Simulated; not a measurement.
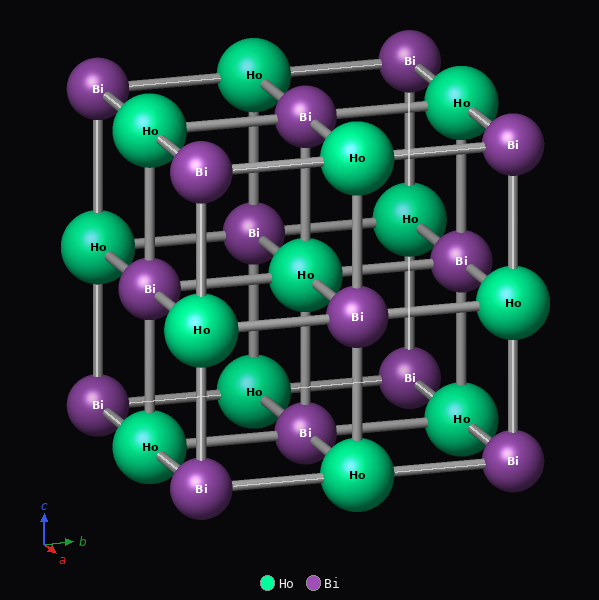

We look at a ball-and-stick model of the crystal slightly off an axis. The outline marks the conventional unit cell.

The lattice constants are a = 6.35 Å, b = 6.35 Å, c = 6.35 Å, α = 90.00°, β = 90.00°, γ = 90.00°.

**Find the formula by counting the atoms in the cell.**

HoBi. The cell holds 4 Ho, 4 Bi, counting shared atoms by their share.

**Name the space group.**

Fm-3m (No. 225), with Ho on 4b and Bi on 4a.

**Give the coordination environment of Ho.**

Six Bi in an octahedral arrangement at about 3.2 Å.

Starting structure: a structure type known for this compound. The cell was then strained or its atoms displaced on purpose. It was run through an electronic-structure code as a DFT input.

The PBE+U single point behind this (2 atoms in its input) took 2.4 s of wall time on 4 threads of Intel Xeon 6975P-C (Granite Rapids), with a peak memory of 0.54 GiB. The host was shared, so the time is rough. The program was a development build.
